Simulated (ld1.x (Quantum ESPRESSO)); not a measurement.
# Pseudopotential generation for Mo: ultrasoft, LDA (PW92)

Aim: build the potential from the settings below, then test how well it stands in for the atom: other configurations, scattering, ghost states and the plane-wave cutoff that it needs.

Method: ld1.x (Quantum ESPRESSO) 7.5, LDA (PW92), scalar-relativistic.

### Step 1. Settings

Typed settings, in words:

* element: molybdenum (Mo, Z = 42)
* type: ultrasoft
* frozen core: [Ar] 3d10
* valence charge: 14
* reference configuration: 4s2 4p6 4d5 5s0.5 5p0 (charge +0.5)
* partial waves: 4s (bound): rcut 1.45, rcutus 1.65 bohr; 5s (bound): rcut 1.45, rcutus 1.65 bohr; 4p (bound): rcut 1.65, rcutus 2.20 bohr; 5p (bound, empty): rcut 1.65, rcutus 2.20 bohr; 4d (bound): rcut 1.85, rcutus 2.25 bohr; 4d channel at 0.9 Ry: rcut 1.85, rcutus 2.25 bohr
* local potential: all-electron potential smoothed inside 1.55 bohr (lloc = -2)
* core correction: Bessel-smoothed model core, default radius (core density twice the valence density)
* augmentation charge: built from norm-conserving waves at rcut, not smoothed further

The nodes and maxima of the atom's own shells, from an earlier all-electron run, set the scale for the radii.

All-electron outer shells of the reference configuration (LDA (PW92), scalar-relativistic, ld1.x):

```
shell  level (eV)  outermost node (bohr)  outermost maximum (bohr)
   3p     -382.12                   0.17                      0.38
   3d     -224.53                      –                      0.32
   4s      -67.69                   0.51                      0.99
   4p      -41.87                   0.52                      1.06
   4d       -7.16                   0.53                      1.38
   5s       -7.15                   1.34                      2.86
   5p       -3.52                   1.54                      3.71
```

### Step 2. Generation

Contents of Mo.in:

```
 &input
   title='Mo', zed=42., rel=1, dft='PW', iswitch=3,
   config='[Kr] 4d5 5s0.5 5p0',
   nld=3, rlderiv=2.45, eminld=-7.0, emaxld=5.0, deld=0.02
 /
 &inputp
   pseudotype=3, tm=.true., lloc=-2, rcloc=1.55,
   nlcc=.true., new_core_ps=.true.,
   file_pseudopw='Mo.UPF', file_wfcaegen='ae.wfc', file_wfcncgen='nc.wfc', file_beta='beta', file_chi='chi', file_wfcusgen='us.wfc'
 /
6
4S  1  0   2.00   0.00  1.45  1.65  0.0
5S  2  0   0.50   0.00  1.45  1.65  0.0
4P  2  1   6.00   0.00  1.65  2.20  0.0
5P  3  1   0.00   0.00  1.65  2.20  0.0
4D  3  2   5.00   0.00  1.85  2.25  0.0
4D  3  2   0.00   0.90  1.85  2.25  0.0
 &test
   configts(1)='4s2 4p6 4d5 5s0.5 5p0'
 /
```

The run is started by

```
$ ld1.x < Mo.in > Mo.out
```

Output in Mo.out (without the banner and most projector matrices):

```text
     Program LD1 v.7.5
     --------------------------- All-electron run ----------------------------

     Mo
     scalar relativistic calculation

     atomic number is 42.00
     dft =PW   lsd =0 sic =0 latt =0  beta=0.20 tr2=1.0E-14
     Exchange-correlation= PW
                           (   1   4   0   0   0   0   0)
     mesh =1229 r(mesh) = 100.71859 a.u. xmin = -7.00 dx = 0.01250
     1 Ry =  13.60569312 eV, c = 137.03599908

     n l     nl                  e(Ry)          e(Ha)          e(eV)
     1 0     1S 1( 2.00)     -1455.1584      -727.5792    -19798.4392
     2 0     2S 1( 2.00)      -205.7718      -102.8859     -2799.6684
     2 1     2P 1( 6.00)      -184.1206       -92.0603     -2505.0877
     3 0     3S 1( 2.00)       -35.1800       -17.5900      -478.6478
     3 1     3P 1( 6.00)       -28.0852       -14.0426      -382.1191
     4 0     4S 1( 2.00)        -4.9751        -2.4876       -67.6898
     4 1     4P 1( 6.00)        -3.0775        -1.5387       -41.8709
     3 2     3D 1(10.00)       -16.5026        -8.2513      -224.5299
     4 2     4D 1( 5.00)        -0.5263        -0.2631        -7.1604
     5 0     5S 1( 0.50)        -0.5257        -0.2629        -7.1526
     5 1     5P 1( 0.00)        -0.2588        -0.1294        -3.5208

     final scf error:  5.3E-15 reached in  36 iterations

     Etot =   -8088.627955 Ry,   -4044.313977 Ha, -110051.389736 eV

     Ekin =    8337.626346 Ry,    4168.813173 Ha,  113439.185434 eV
     Encl =  -19492.398780 Ry,   -9746.199390 Ha, -265207.596031 eV
     Eh   =    3304.414799 Ry,    1652.207399 Ha,   44958.853705 eV
     Exc  =    -238.270319 Ry,    -119.135160 Ha,   -3241.832844 eV

     normalization and overlap integrals

     s(1S/1S) =  1.000000  <r> =   0.0352  <r2> =    0.0017  r(max) =   0.0229
     s(2S/2S) =  1.000000  <r> =   0.1539  <r2> =    0.0279  r(max) =   0.1303
     s(2P/2P) =  1.000000  <r> =   0.1340  <r2> =    0.0219  r(max) =   0.1041
     s(3S/3S) =  1.000000  <r> =   0.4297  <r2> =    0.2116  r(max) =   0.3819
     s(3P/3P) =  1.000000  <r> =   0.4312  <r2> =    0.2165  r(max) =   0.3771
     s(4S/4S) =  1.000000  <r> =   1.1065  <r2> =    1.3900  r(max) =   0.9874
     s(4P/4P) =  1.000000  <r> =   1.2374  <r2> =    1.7605  r(max) =   1.0643
     s(3D/3D) =  1.000000  <r> =   0.4156  <r2> =    0.2078  r(max) =   0.3206
     s(4D/4D) =  1.000000  <r> =   1.9471  <r2> =    4.7146  r(max) =   1.3838
     s(5S/5S) =  1.000000  <r> =   3.3677  <r2> =   12.9208  r(max) =   2.8572
     s(5P/5P) =  1.000000  <r> =   4.4678  <r2> =   22.9561  r(max) =   3.7148

     ------------------------ End of All-electron run ------------------------

     --------------------- Generating US pseudopotential ---------------------

      Generating local potential from pseudized AE potential:
      Matching radius rcloc =   1.5500
      Enforcing V''(0)=0 (lloc=-2)

      Local pseudo, rcloc= 1.549 Estimated cut-off energy=    13.28 Ry

      Computing core charge for nlcc:

       r > 0.72 : true rho core
      Core charge pseudized with two Bessel functions
      Integrated core pseudo-charge :  15.72

      Wfc   4S  rcut= 1.437  Using Troullier-Martins method
      Wfc-us  4S rcutus= 1.669  Estimated cut-off energy=    19.32 Ry

      Wfc   5S  rcut= 1.437  Using Troullier-Martins method
      Wfc-us  5S rcutus= 1.669  Estimated cut-off energy=    38.29 Ry

      Wfc   4P  rcut= 1.669  Using Troullier-Martins method
      Wfc-us  4P rcutus= 2.198  Estimated cut-off energy=    17.94 Ry

      Wfc   5P  rcut= 1.669  Using Troullier-Martins method
      Wfc-us  5P rcutus= 2.198  Estimated cut-off energy=    33.75 Ry

      Wfc   4D  rcut= 1.845  Using Troullier-Martins method
      Wfc-us  4D rcutus= 2.253  Estimated cut-off energy=    22.74 Ry

      Wfc   4D  rcut= 1.845  Using Troullier-Martins method
      Wfc-us  4D rcutus= 2.253  Estimated cut-off energy=    37.99 Ry

     ------------------- End of pseudopotential generation -------------------

     [... the all-electron block is printed once more ...]


     Computing logarithmic derivative in   2.44391
     Computing logarithmic derivative in   2.44391
     Computing the partial wave expansion
     R is outside the sphere for l=    0 j= 0.00
     R is outside the sphere for l=    0 j= 0.00
     R is outside the sphere for l=    1 j= 0.00
     R is outside the sphere for l=    1 j= 0.00
     R is outside the sphere for l=    2 j= 0.00
     R is outside the sphere for l=    2 j= 0.00

     ---------------------- Testing the pseudopotential ----------------------

     Mo
     scalar relativistic calculation

     atomic number is 42.00   valence charge is 14.00
     dft =PW   lsd =0 sic =0 latt =0  beta=0.20 tr2=1.0E-14
     mesh =1229 r(mesh) = 100.71859 xmin = -7.00 dx = 0.01250

     n l     nl             e AE (Ry)        e PS (Ry)    De AE-PS (Ry)
     1 0     4S   1( 2.00)       -4.97511       -5.00272        0.02761  !
     2 1     4P   1( 6.00)       -3.07746       -3.10360        0.02614  !
     3 2     4D   1( 5.00)       -0.52628       -0.54813        0.02185  !
     2 0     5S   1( 0.50)       -0.52570       -0.43603       -0.08968  !
     3 1     5P   1( 0.00)       -0.25877       -0.26501        0.00623  !

     eps = 4.6E-15  iter = 12

     Etot =   -8088.627955 Ry,   -4044.313977 Ha, -110051.389736 eV
     Etotps =  -195.415112 Ry,     -97.707556 Ha,   -2658.758040 eV

     Ekin =      31.669258 Ry,      15.834629 Ha,     430.882205 eV
     Encl =    -266.031305 Ry,    -133.015652 Ha,   -3619.540291 eV
     Ehrt =     108.820165 Ry,      54.410083 Ha,    1480.573774 eV
     Ecxc =     -77.013780 Ry,     -38.506890 Ha,   -1047.825862 eV
     (Ecc =     -58.820119 Ry,     -29.410059 Ha,    -800.288487 eV)
     Epseu=       7.140550 Ry,       3.570275 Ha,      97.152134 eV

     ---------------------- End of pseudopotential test ----------------------
```

Run time: 5.9 s. Hardware: 1 thread of Intel Xeon Platinum 8259CL at 2.50GHz, shared host. This counts the later configuration tests of the new file too.

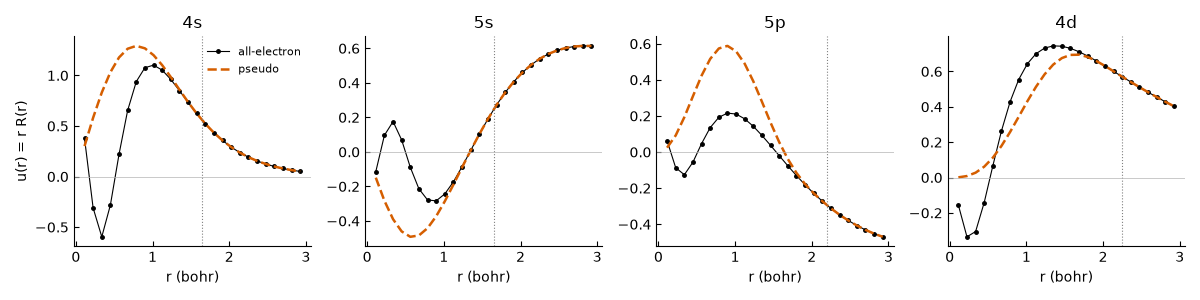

All-electron and pseudo partial waves (4s, 5s, 5p, 4d), with the matching radii dotted. The curves join 26 sampled radii, too few to resolve the innermost nodes.

(Continued in part 2 of 2.)
